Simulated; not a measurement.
# Relaxation around W on the C site in C

W on the C site in C, a crystal with space group Fd3̄m: charge state +1, in a supercell of 128 atoms whose total spin moment was set to 1 μB. The atoms were relaxed with PBEsol.

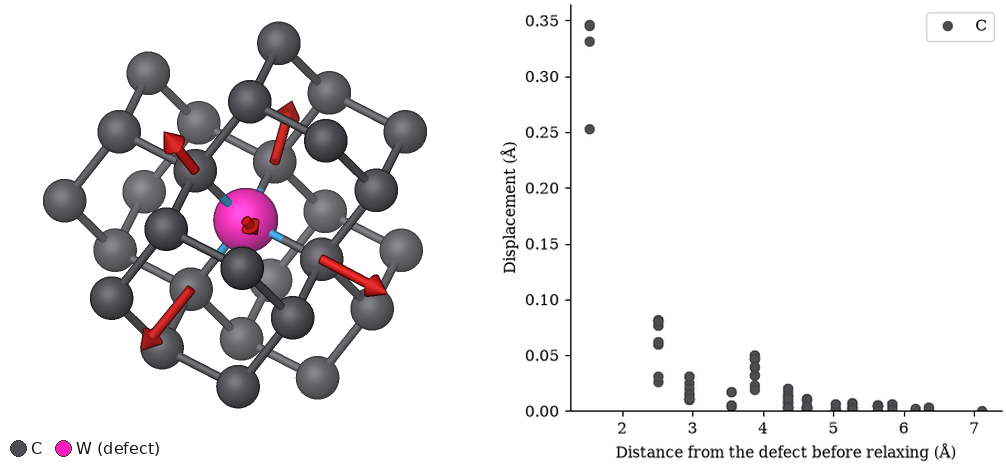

Left: the surroundings of the defect before relaxing, with arrows 4 times as long as the displacements. Right: how far each other atom moves.

The nearest neighbours of the W atom are four C. Their distance from it grows from 1.54 to 1.86 Å on average. The largest displacement of another atom is 0.35 Å; beyond 5.0 Å, half the shortest distance between a defect and its periodic image, no atom moves by more than 0.01 Å.

Measured cost: 4.2 min on 4 threads of Arm Neoverse V2, shared host (relaxation of atoms, PBEsol, spin-polarised, WC127, 128 atoms, charge +1, k-mesh 1×1×1, cutoff 420 eV).
